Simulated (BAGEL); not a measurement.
# GaHClOF (SMILES [OH][Ga]([F])[Cl]): B3LYP/def2-SVPD (density fitting with qzvpp-jkfit)

What is the energy change on altering one bond length of GaHClOF at B3LYP/def2-SVPD (density fitting with qzvpp-jkfit)? 

The results are computed with BAGEL 1.2.2.

3 further runs of the same task are left out: 1 that didn't finish, 2 set aside as unsound or not needed.

### 1 The structure to begin with

The species is GaHClOF (5 atoms), meant as a singlet with charge 0. As SMILES, `[OH][Ga]([F])[Cl]`. The coordinates come from a PBE0-D4/def2-TZVP relaxation. This is one conformer, not always the lowest.

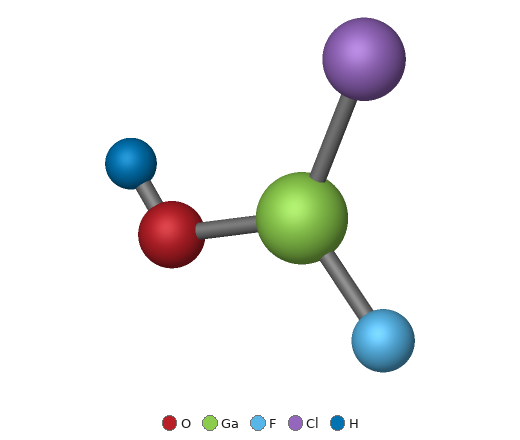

Viewed from a chosen angle; oxygen red, gallium green, fluorine blue, chlorine purple, hydrogen blue.

### 2 A single-point energy at B3LYP/def2-SVPD (density fitting with qzvpp-jkfit)

The input, job.json:

```json
{ "bagel": [

{
  "title": "molecule",
  "basis": "def2-svpd.json",
  "df_basis": "qzvpp-jkfit",
  "angstrom": true,
  "geometry": [
    { "atom": "O", "xyz": [   -0.411400,   -1.212900,    0.567400 ] },
    { "atom": "Ga", "xyz": [    0.024700,    0.194000,   -0.397200 ] },
    { "atom": "F", "xyz": [   -0.341800,    0.143700,   -2.089800 ] },
    { "atom": "Cl", "xyz": [    0.960300,    1.923100,    0.382300 ] },
    { "atom": "H", "xyz": [   -0.182000,   -1.121400,    1.495800 ] }
  ]
},
{ "title": "ks", "xc_func": "b3lyp" },
{ "title": "print", "file": "orbitals.molden", "orbitals": true }

]}
```

The basis set def2-SVPD is read from a file made from the Basis Set Exchange's data (not shown).

On the command line:

```console
$ BAGEL_NUM_THREADS=1 BAGEL job.json > job.out
```

What it wrote:

```text
* using 1 threads per process

  ===============================================================
  ===============================================================

  *** Geometry ***

  { "atom" : "O", "xyz" : [     -0.777433,     -2.292049,      1.072231 ] },
  { "atom" : "Ga", "xyz" : [      0.046676,      0.366607,     -0.750599 ] },
  { "atom" : "F", "xyz" : [     -0.645908,      0.271554,     -3.949150 ] },
  { "atom" : "Cl", "xyz" : [      1.814704,      3.634132,      0.722442 ] },
  { "atom" : "H", "xyz" : [     -0.343930,     -2.119139,      2.826652 ] },

  Number of auxiliary basis functions:      566

  Since a DF basis is specified, we compute 2- and 3-index integrals:
    o Being stored without compression. Storage requirement is 0.064 GB

  Number of basis functions:      119
  Number of electrons      :       66

    * METHOD: MOLECULE                             0.39

  *** Kohn-Sham DFT ***

    * Removing 8121 points whose weight is below 1.00e-10
    * Grid points: 66409

  === Nuclear Repulsion ===
   365.1829676796

       - DIIS with orbital gradients will be used.

  === KS iteration (b3lyp / def2-svpd.json) ===
      0      -2480.04293592          0.09910294           0.49
      1      -2318.05208688          0.17847658           0.79
      2      -2475.35713625          0.09454823           0.46
      3      -2553.56957957          0.07818799           0.49
      4      -2494.30407910          0.14327125           0.52
      5      -2494.49072148          0.14216719           0.48
      6      -2493.77380610          0.14218416           0.50
      7      -2493.05595941          0.14742801           0.52
      8      -2540.67792654          0.12884070           0.47
      9      -2538.39512934          0.10788440           0.49
     10      -2555.41293914          0.06238504           0.47
     11      -2554.68526130          0.07394618           0.47
     12      -2560.01847046          0.02297469           0.47
     13      -2560.10209090          0.02195548           0.49
     14      -2560.29767713          0.01369539           0.46
     15      -2560.40145107          0.00229122           0.46
     16      -2560.40324652          0.00207051           0.47
     17      -2560.40542774          0.00024678           0.46
     18      -2560.40547731          0.00007635           0.47
     19      -2560.40548102          0.00002642           0.47
     20      -2560.40548151          0.00000173           0.49
     21      -2560.40548151          0.00000127           0.47
     22      -2560.40548151          0.00000031           0.47
     23      -2560.40548151          0.00000020           0.47
     24      -2560.40548151          0.00000006           0.47
     25      -2560.40548151          0.00000002           0.47
     26      -2560.40548151          0.00000001           0.47
    * SCF iteration converged.

    * Permanent dipole moment:
           (   -0.182551,    -0.008445,    -0.881718) a.u.

    * METHOD: KS                                  13.69

    * METHOD: PRINT                                0.05

  ===============================================================
```

Run time: 14 s. Hardware: 1 thread of AMD EPYC 7B13 (Zen 3), shared host; peak memory 0.43 GiB.

### 3 The distorted shape, same level

The input, job.json:

```json
{ "bagel" : [

{
  "title" : "molecule",
  "basis" : "def2-svpd.json",
  "df_basis" : "qzvpp-jkfit",
  "angstrom" : "true",
  "geometry" : [
    { "atom" : "O", "xyz" : [   -0.445812,   -1.226626,    0.428133 ] },
    { "atom" : "Ga", "xyz" : [   -0.009712,    0.180274,   -0.536467 ] },
    { "atom" : "F", "xyz" : [   -0.376212,    0.129974,   -2.229067 ] },
    { "atom" : "Cl", "xyz" : [    0.925888,    1.909374,    0.243033 ] },
    { "atom" : "H", "xyz" : [   -0.182000,   -1.121400,    1.495800 ] }
  ]
},
{ "title" : "ks", "xc_func" : "b3lyp" },
{ "title" : "print", "file" : "orbitals.molden", "orbitals" : "true" }

]}
```

The basis set def2-SVPD is read from a file made from the Basis Set Exchange's data (not shown).

On the command line:

```console
$ BAGEL_NUM_THREADS=1 BAGEL job.json > job.out
```

What it wrote:

```text
* using 1 threads per process

  ===============================================================
  ===============================================================

  *** Geometry ***

  { "atom" : "O", "xyz" : [     -0.842463,     -2.317987,      0.809054 ] },
  { "atom" : "Ga", "xyz" : [     -0.018353,      0.340668,     -1.013776 ] },
  { "atom" : "F", "xyz" : [     -0.710938,      0.245615,     -4.212326 ] },
  { "atom" : "Cl", "xyz" : [      1.749675,      3.608194,      0.459266 ] },
  { "atom" : "H", "xyz" : [     -0.343930,     -2.119139,      2.826652 ] },

  Number of auxiliary basis functions:      566

  Since a DF basis is specified, we compute 2- and 3-index integrals:
    o Being stored without compression. Storage requirement is 0.064 GB

  Number of basis functions:      119
  Number of electrons      :       66

    * METHOD: MOLECULE                             0.39

  *** Kohn-Sham DFT ***

    * Removing 7963 points whose weight is below 1.00e-10
    * Grid points: 66567

  === Nuclear Repulsion ===
   364.2407574530

       - DIIS with orbital gradients will be used.

  === KS iteration (b3lyp / def2-svpd.json) ===
      0      -2480.26962786          0.09842088           0.53
      1      -2318.36201419          0.17725481           0.76
      2      -2475.64167344          0.09353618           0.48
      3      -2553.43506956          0.07788439           0.56
      4      -2494.26921809          0.14305479           0.50
      5      -2494.48455311          0.14189725           0.47
      6      -2493.92151960          0.14218768           0.47
      7      -2493.21092925          0.14783479           0.49
      8      -2541.08262754          0.12762051           0.47
      9      -2537.93487014          0.10890390           0.47
     10      -2555.56863937          0.06063670           0.50
     11      -2558.55647189          0.04687273           0.47
     12      -2559.77023366          0.02738612           0.47
     13      -2560.01091135          0.02516460           0.50
     14      -2560.37147420          0.00548974           0.49
     15      -2560.38555247          0.00320571           0.47
     16      -2560.39074303          0.00124092           0.47
     17      -2560.39152354          0.00084142           0.47
     18      -2560.39199408          0.00007029           0.48
     19      -2560.39199575          0.00004731           0.49
     20      -2560.39199757          0.00000240           0.51
     21      -2560.39199758          0.00000108           0.47
     22      -2560.39199758          0.00000031           0.47
     23      -2560.39199758          0.00000039           0.48
     24      -2560.39199758          0.00000007           0.48
     25      -2560.39199758          0.00000002           0.50
     26      -2560.39199758          0.00000001           0.48
     27      -2560.39199758          0.00000000           0.49
    * SCF iteration converged.

    * Permanent dipole moment:
           (   -0.184132,     0.016557,    -0.944945) a.u.

    * METHOD: KS                                  14.34

    * METHOD: PRINT                                0.05

  ===============================================================
```

It took 15 s on 1 thread of AMD EPYC 7B13 (Zen 3), shared host; peak memory 0.43 GiB.

### 4 Summary of results

Level: B3LYP/def2-SVPD (density fitting with qzvpp-jkfit).

| quantity | value |
| --- | --- |
| first shape: total energy | -2560.40548 Eh |
| first shape: dipole moment | 2.29 D |
| first shape: HOMO energy | -9.52 eV |
| first shape: LUMO energy | -2.29 eV |
| first shape: HOMO–LUMO gap | 7.23 eV |
| distorted shape: total energy | -2560.39200 Eh |
| distorted shape: dipole moment | 2.45 D |
| distorted shape: HOMO energy | -9.47 eV |
| distorted shape: LUMO energy | -2.34 eV |
| distorted shape: HOMO–LUMO gap | 7.13 eV |
| energy change with the O1–H5 bond stretched from 0.961 to 1.105 Å | 0.367 eV |

What this shows: With the O1–H5 bond stretched from 0.961 to 1.105 Å the energy rises by 0.37 eV (8.5 kcal/mol). The first shape isn't relaxed at this level, so the change isn't measured from a minimum.
